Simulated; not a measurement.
# Au(100) / 3 layers LiF / Au(100) under bias, part 2 of 2

Aim: the current through Au(100) / 3 layers LiF / Au(100) against voltage, with the density solved under bias.

unnamed code; plane-wave DFT, PBE+D3(BJ), PAW files; relaxation of a short slab with its lowest layers held; PAW set soft_1 (the session's first sound run).

So far. Step 2 (Relaxing the junction's middle): The largest force component on a free atom ends at 0.021 eV/Å, under the tolerance of 0.03, after 3 steps.

### Step 3. Under bias

This step: plane-wave DFT, PBE, PAW files; density and current solved under bias between two reservoirs (Landauer), middle relaxed in a short slab, bulk layers laid on; PAW set soft_1.

System of this step: Au(100) / 3 layers LiF / Au(100). The cell holds 31 atoms: 25 Au, 3 F and 3 Li. Its edges and angles: a = 2.884 Å, b = 2.884 Å, c = 70.610 Å, α = 90.0°, β = 90.0°, γ = 90.0°. It derives from LiF and Au. Regions: left lead, 13 atoms (13 Au); barrier, 6 atoms (3 F and 3 Li); right lead, 12 atoms (12 Au). Vacuum lies along c.

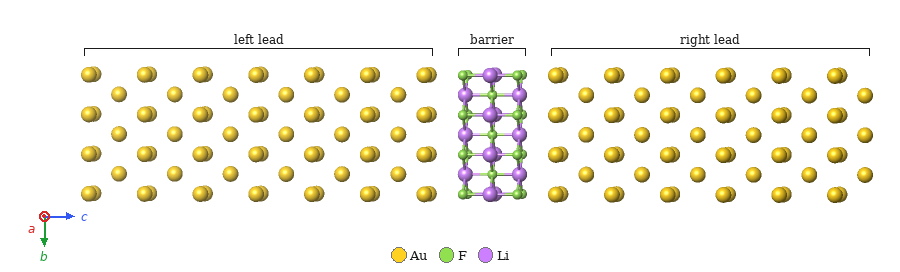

The cell of this step (gold yellow, fluorine green, lithium purple). 1×3×1 cells are drawn. Some periodic images of atoms are drawn too.

File input.yaml:

```yaml
crystal:
  lattice:
    - [2.8837582304, 0.0, 0.0]
    - [0.0, 2.8837582304, 0.0]
    - [0.0, 0.0, 70.6104319266]
  atoms:
    - { symbol: Au, position: [0.0, 0.0, 0.0991354933] }
    - { symbol: Au, position: [0.5, 0.5, 0.1280140165] }
    - { symbol: Au, position: [0.0, 0.0, 0.1568925398] }
    - { symbol: Au, position: [0.5, 0.5, 0.185771063] }
    - { symbol: Au, position: [0.0, 0.0, 0.2146495863] }
    - { symbol: Au, position: [0.5, 0.5, 0.2435281095] }
    - { symbol: Au, position: [0.0, 0.0, 0.2724066328] }
    - { symbol: Au, position: [0.5, 0.5, 0.301285156] }
    - { symbol: Au, position: [0.0, 0.0, 0.3301636793] }
    - { symbol: Au, position: [0.5, 0.5, 0.3590422025] }
    - { symbol: Au, position: [0.0, 0.0, 0.3879207258] }
    - { symbol: Au, position: [0.5, 0.5, 0.4173654928] }
    - { symbol: Au, position: [0.0, 0.0, 0.4465906993] }
    - { symbol: F, position: [0.0, 0.0, 0.4866380018] }
    - { symbol: Li, position: [0.5, 0.5, 0.4867483905] }
    - { symbol: F, position: [0.5, 0.5, 0.514827496] }
    - { symbol: Li, position: [0.0, 0.0, 0.5148240494] }
    - { symbol: F, position: [0.0, 0.0, 0.5430078192] }
    - { symbol: Li, position: [0.5, 0.5, 0.5429061754] }
    - { symbol: Au, position: [0.0, 0.0, 0.5828825799] }
    - { symbol: Au, position: [0.5, 0.5, 0.6120792742] }
    - { symbol: Au, position: [0.0, 0.0, 0.6409577975] }
    - { symbol: Au, position: [0.5, 0.5, 0.6698363207] }
    - { symbol: Au, position: [0.0, 0.0, 0.698714844] }
    - { symbol: Au, position: [0.5, 0.5, 0.7275933672] }
    - { symbol: Au, position: [0.0, 0.0, 0.7564718905] }
    - { symbol: Au, position: [0.5, 0.5, 0.7853504137] }
    - { symbol: Au, position: [0.0, 0.0, 0.814228937] }
    - { symbol: Au, position: [0.5, 0.5, 0.8431074602] }
    - { symbol: Au, position: [0.0, 0.0, 0.8719859835] }
    - { symbol: Au, position: [0.5, 0.5, 0.9008645067] }
kpoints:
  mp_grid: { grid: [7, 7, 1] }
hamiltonian:
  xc: pbe
  pseudopotentials: { kind: paw, paw: { folder: soft_1 } }
scf:
  occupations: { method: fermi_dirac, width: 0.1 }
  max_iter: 80
output:
  current_voltage:
    leads: [[4, 6], [25, 27]]
    bias: [0.25, 0.5, 1.0]
    kmesh: [18, 18]
    de: 0.036
    electrode_ends: [12, 19]
  write_potential: true
  write_density: true
  volumetric_format: npy
  elf: true
```

Command:

```bash
$ dft run input.yaml --threads 4 --pin off --max-ram 15360MiB --backend cpu --events-out ev --progress --plain --runs-dir out
```

Numbers of over 12 decimals in the logs are rounded to 6 here.

The log of the run:

```text
[...]
Crystal: 31 atoms, lattice volume = 587.201 Å³
Basis set: ecut = 420 eV, 11431 PW (Γ)
Bands: 303, of which v1, the nominal top of the filled ones, is band 253 counted from 1 (252 counted from 0)
Symmetry: 8 space group operations
[...]
k-points: 10 of 49
[...]
SCF iter   1: F=—  HF=-331837.038865 eV  |F-HF|=—  |Δ(HF+E_count)|=         —  Δρ=7.01e-2  dr2=1.13e2  ethr=3.10e-3  ⟨swp⟩=6.0  Hψ=11056  notcnv=0  defer=92
[...]
SCF iter  11: F=-331826.581094 eV  HF=-331826.581094 eV  |F-HF|=2.18e-8  |Δ(HF+E_count)|=   1.05e-7  Δρ=2.07e-6  dr2=4.37e-8  ethr=1.98e-11  ⟨swp⟩=14.4  Hψ=17310  notcnv=0
SCF 1 converged in 11 iterations: F = -331826.581094 eV  dr2 = 4.37e-8
[...]
bias +0 V, iteration  1: dr2 1.28e-1 eV, mean Fermi level 14.2924 eV
bias +0 V, iteration  2: dr2 7.89e-3 eV, mean Fermi level 14.2890 eV
bias +0 V, iteration  3: dr2 5.38e-4 eV, mean Fermi level 14.2910 eV
bias +0 V, iteration  4: dr2 6.80e-5 eV, mean Fermi level 14.2917 eV
bias +0 V, iteration  5: dr2 9.09e-6 eV, mean Fermi level 14.2917 eV
bias +0 V, iteration  6: dr2 3.55e-7 eV, mean Fermi level 14.2918 eV
bias +0 V, iteration  7: dr2 4.95e-8 eV, mean Fermi level 14.2918 eV
bias +0.25 V, iteration  1: dr2 1.35e1 eV, mean Fermi level 14.2958 eV
bias +0.25 V, iteration  2: dr2 3.10e0 eV, mean Fermi level 14.2904 eV
bias +0.25 V, iteration  3: dr2 7.63e-3 eV, mean Fermi level 14.2885 eV
bias +0.25 V, iteration  4: dr2 3.23e-4 eV, mean Fermi level 14.2883 eV
bias +0.25 V, iteration  5: dr2 1.29e-5 eV, mean Fermi level 14.2882 eV
bias +0.25 V, iteration  6: dr2 1.42e-6 eV, mean Fermi level 14.2883 eV
bias +0.25 V, iteration  7: dr2 2.16e-7 eV, mean Fermi level 14.2883 eV
bias +0.25 V, iteration  8: dr2 1.81e-8 eV, mean Fermi level 14.2883 eV
bias +0.5 V, iteration  1: dr2 1.21e-5 eV, mean Fermi level 14.2854 eV
bias +0.5 V, iteration  2: dr2 3.50e-6 eV, mean Fermi level 14.2848 eV
bias +0.5 V, iteration  3: dr2 2.44e-6 eV, mean Fermi level 14.2848 eV
bias +0.5 V, iteration  4: dr2 1.11e-6 eV, mean Fermi level 14.2848 eV
bias +0.5 V, iteration  5: dr2 1.17e-7 eV, mean Fermi level 14.2848 eV
bias +0.5 V, iteration  6: dr2 1.81e-8 eV, mean Fermi level 14.2848 eV
bias +1 V, iteration  1: dr2 3.02e-5 eV, mean Fermi level 14.2791 eV
bias +1 V, iteration  2: dr2 1.68e-5 eV, mean Fermi level 14.2779 eV
bias +1 V, iteration  3: dr2 1.61e-5 eV, mean Fermi level 14.2778 eV
bias +1 V, iteration  4: dr2 1.30e-5 eV, mean Fermi level 14.2778 eV
bias +1 V, iteration  5: dr2 2.82e-6 eV, mean Fermi level 14.2778 eV
bias +1 V, iteration  6: dr2 8.24e-7 eV, mean Fermi level 14.2778 eV
bias +1 V, iteration  7: dr2 2.83e-7 eV, mean Fermi level 14.2778 eV
bias +1 V, iteration  8: dr2 3.38e-9 eV, mean Fermi level 14.2778 eV
transmission: 239 of 2365 steps passed
transmission: 473 of 2365 steps passed
[...]
transmission: 2585 of 2585 steps passed
[...]
SCF converged after 11 iterations
Free energy (F): -331826.581094 eV
[...]
Internal energy: -331826.379006 eV  (E = F + TS)
E sigma→0 (E₀):  -331826.480050 eV
Entropy (-TS):   -0.202089 eV (-6.519 meV/atom)
Fermi energy:    14.275730 eV
[...]
--- Band table (eV; the first three rows and the last of 10) ---
  k-point 0: bands = [... 249 lower, 12.5323, 12.5375, 12.5681, 12.5681, 12.5863, 12.5863, 12.6493, 12.6493, ... 46 higher]
  k-point 1: bands = [... 249 lower, 12.4766, 12.4861, 12.5854, 12.5927, 12.6008, 12.6248, 12.6301, 12.8350, ... 46 higher]
  k-point 2: bands = [... 249 lower, 12.4805, 12.4842, 12.5216, 12.5268, 12.8532, 13.2191, 13.7482, 14.1101, ... 46 higher]
  k-point 9: bands = [... 249 lower, 16.4118, 16.7256, 16.9023, 16.9483, 16.9778, 17.2800, 17.5044, 17.5855, ... 46 higher]
--- Current–voltage curve ---
  leads      : [4, 6] from 7.00 to 27.39 and [25, 27] from 43.22 to 63.61 Å, reservoirs outside 19.98 and 50.63
  electrodes : end at 31.53 and 41.16 Å
  density    : 337 bands, filled at a thermal energy of 1.000e-1 eV; current at 300 K
  bias (V)   current (A)   every other point   every other energy   edges, levels   drop (V)   electrons moved   misfit (meV)   iterations
        +0      0.0000e0            0.0000e0             0.0000e0        0.0000e0     +0.000            0.00e0           89.8   7
     +0.25     1.2820e-9           1.2373e-9            1.2820e-9      7.2326e-14     +0.248           1.65e-3           89.1   8
      +0.5     2.5682e-9           2.4838e-9            2.5682e-9      1.2362e-11     +0.497           3.31e-3           88.3   6
        +1     5.3779e-9           5.3371e-9            5.3751e-9      5.6917e-14     +0.994           6.66e-3           86.9   8
  At 0 V the conductance is 5.1589e-9 S, 6.2035e10 S/m².
```

Wall time 13 min (4 threads of Arm Neoverse V2, shared host); peak memory 4.9 GiB.

This run has no spin polarisation although its electron count is odd.

This step gave:

```
free energy                               : -331826.5811 eV
energy at zero smearing                   : -331826.4800 eV
Fermi energy                              : 14.28 eV
conductance at 0 V                        : 6.20e10 S/m²
conductance at 0 V per cell               : 6.66e-5 G₀
current at 0.25 V                         : 1.28e-9 A
voltage drop at 0.25 V                    : 0.2485 V
current at 0.5 V                          : 2.57e-9 A
voltage drop at 0.5 V                     : 0.4969 V
current at 1 V                            : 5.38e-9 A
voltage drop at 1 V                       : 0.9940 V
cell area                                 : 8.316 Å²
I/V at the lowest positive bias, per cell : 6.62e-5 G₀
```

Cell area 8.316 Å². Table of current through one cell, I by bias:

```
bias (V)  current through one cell, I (nA)
   0.000                                 0
   0.250                              1.28
   0.500                              2.57
   1.000                              5.38
```

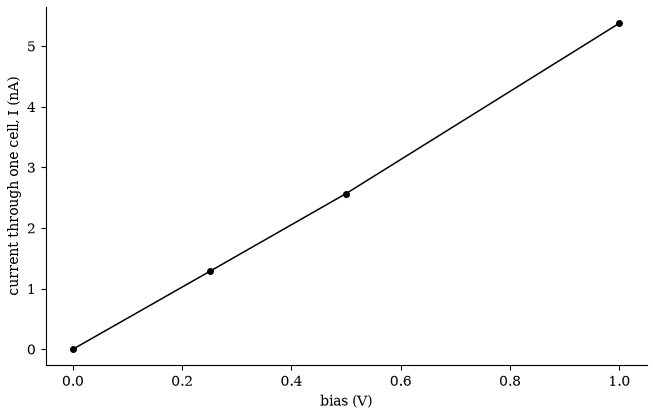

Current through one cell, I, plotted against bias.

Curves for up to five of the biases; the window between the two Fermi levels is ±V/2. Table of transmission per spin, zone mean by energy, zero at the mean Fermi level; read off at these points:

```
energy (eV)     0 V  0.25 V   0.5 V     1 V
      -0.75       -       -       -  9.8e-5
      -0.50       -       -  8.3e-5  8.5e-5
      -0.25  7.2e-5  7.2e-5  7.2e-5  7.4e-5
       0.00  6.7e-5  6.6e-5  6.6e-5  6.6e-5
       0.25  6.3e-5  6.2e-5  6.3e-5  6.2e-5
       0.50       -       -  6.0e-5  5.9e-5
       0.75       -       -       -  5.6e-5
```

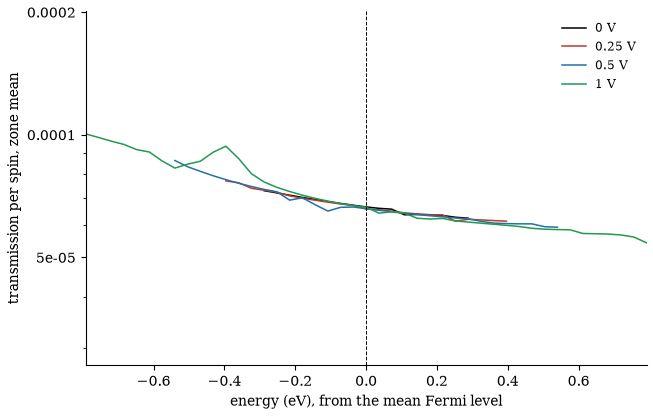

Transmission per spin, zone mean against energy.

Table of open channels of the leads at 0 V, zone mean by energy, zero at the Fermi level:

```
energy (eV)  channels left  channels right
     -0.288          0.892           0.880
     -0.252          0.892           0.892
     -0.216          0.904           0.904
     -0.180          0.904           0.904
     -0.144          0.917           0.917
     -0.108          0.929           0.929
     -0.072          0.929           0.929
     -0.036          0.929           0.929
      0.000          0.941           0.941
      0.036          0.966           0.966
      0.072          0.966           0.966
      0.108          0.966           0.941
      0.144          0.966           0.966
      0.180          0.978           0.978
      0.216          0.991           0.991
      0.252          0.978           0.966
      0.288          0.966           0.966
```

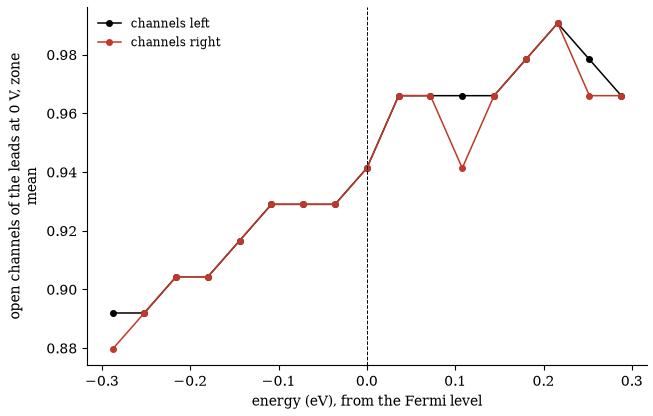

Open channels of the leads at 0 V, zone mean, plotted against energy.

The Hartree potential energy less that at 0 V, planar mean by z:

```
z (Å)  0.25 V (eV)  0.5 V (eV)  1 V (eV)
    0     -0.00565     -0.0108   -0.0201
    5        0.107       0.213     0.427
   10        0.121       0.243     0.485
   15        0.121       0.243     0.486
   20        0.121       0.242     0.484
   25        0.121       0.243     0.486
   30        0.120       0.240     0.479
   35       0.0449      0.0895     0.178
   40       -0.119      -0.237    -0.474
   45       -0.128      -0.257    -0.513
   50       -0.127      -0.255    -0.510
   55       -0.128      -0.256    -0.512
   60       -0.128      -0.257    -0.515
   65       -0.125      -0.248    -0.496
   70      -0.0196     -0.0387   -0.0756
```

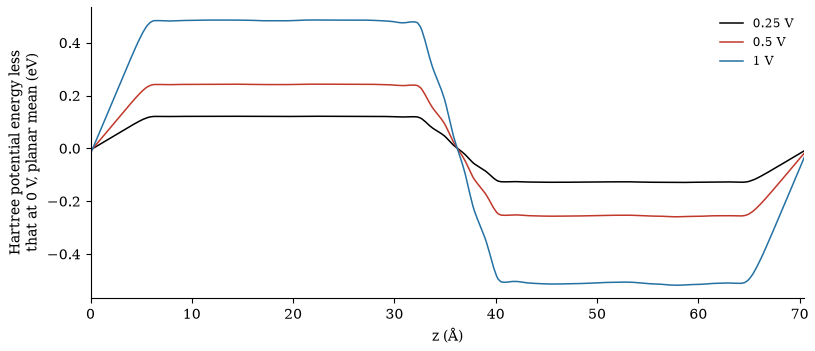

Hartree potential energy less that at 0 V, planar mean against z.

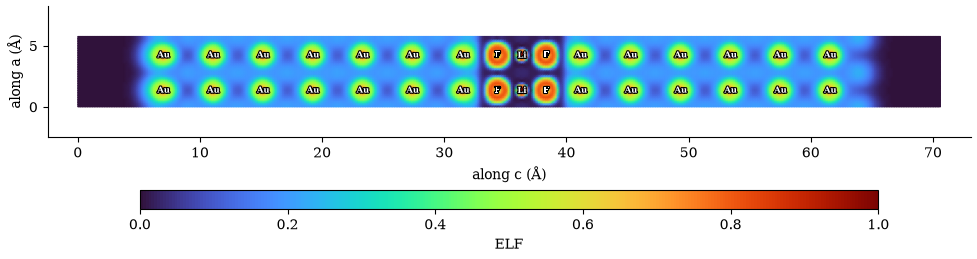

ELF in the ca plane at fractional y = 0.000, with atoms of Au and F and Li within 0.2 Å of it. It is the smooth field of the valence electrons, not physical close to the nuclei. The map starts off the cell's origin, so that atoms lie inside it.

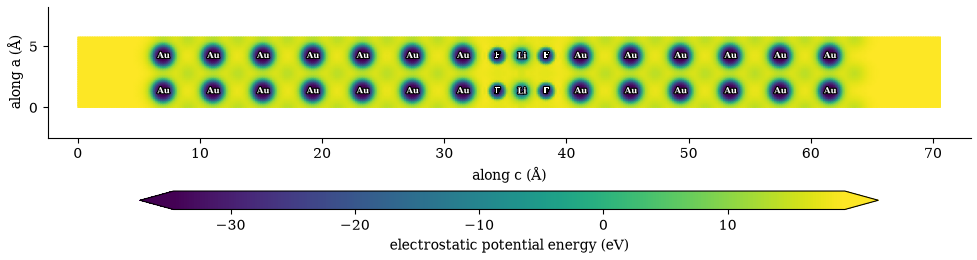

Electrostatic potential energy in the ca plane at fractional y = 0.000, with atoms of Au and F and Li within 0.2 Å of it. With pseudopotentials it is smooth inside the atoms' cores, unlike the true potential. The map starts off the cell's origin, so that atoms lie inside it.

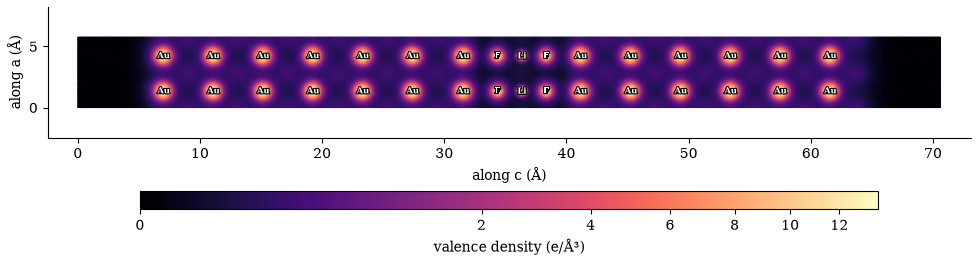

Valence density in the ca plane at fractional y = 0.000, with atoms of Au and F and Li within 0.2 Å of it. It is the smooth field of the valence electrons, not physical close to the nuclei. The map starts off the cell's origin, so that atoms lie inside it. The colour scale is stretched toward low values.

The biased cycles converged, and the potential of a lead differs from one period to the next by at most 90 meV, more than the few hundredths of an eV wanted.

By hand: at 1 V the transmission averages 6.9e-5 per spin between −V/2 and V/2, so I ≈ G0 T V = 7.748×10⁻⁵ S × 6.9e-5 × 1 V = 5.4e-9 A, against 5.4e-9 A from the program's sum.

### Step 4. Slope of the curve

This step: plane-wave DFT, PBE, PAW files; density and current solved under bias between two reservoirs (Landauer), differences of the sweep; PAW set soft_1.

dI/dV by differences against bias:

```
bias (V)  dI/dV by differences (G0 a cell)
   0.125                            6.6e-5
   0.375                            6.6e-5
   0.750                            7.3e-5
```

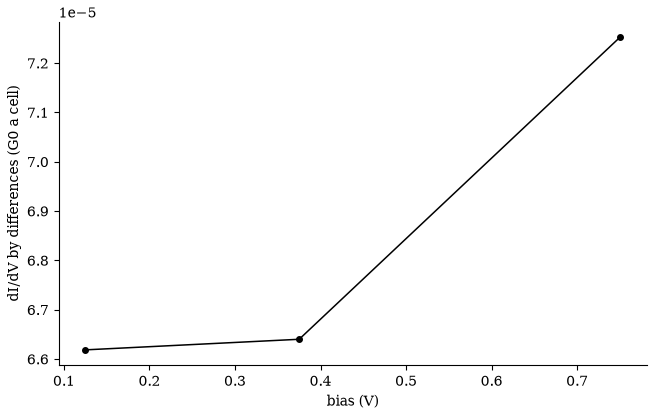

dI/dV by differences against bias.

### Step 5. What came out

```json
{
 "conductance at 0 V": "6.2e10 S/m²",
 "current density at 0.25 V": "1.54e10 A/m²",
 "current density at 0.5 V": "3.09e10 A/m²",
 "current density at 1 V": "6.47e10 A/m²",
 "voltage drop at 1 V": "0.994 V"
}
```

In words: The junction passes 6.5e10 A/m² at 1 V and has a conductance of 6.2e10 S/m² at 0 V. With 6.7e-5 G0 per surface cell the junction is in the tunnelling regime. 99.4 % of the bias falls between the cuts in the two leads at 1 V, the rest at the reservoirs. I/V changes by a factor of 1.0 from 0.25 to 1 V: the curve is close to ohmic. The leads' potential fails to repeat by up to 90 meV, more than the few hundredths of an eV wanted. On every other k-point the current differs by up to 3.5 % (at 0.25 V), a sign, though no proof, that the mesh serves. A semilocal functional makes the barrier's gap too small, which is expected to leave the current too high. Spin-orbit coupling is left out, which matters for Au. The LiF is strained by 1.3 % in plane.

[Logs are printed without paths, hosts, clocks, repeated set-up lines and the standing remarks that a program may print on its own settings, such as how far it seeks lower states.]

[Hosts, paths, dates, database ids (printed as entryN), source tags and the programs' standing remarks are cut or masked in the printed files.]
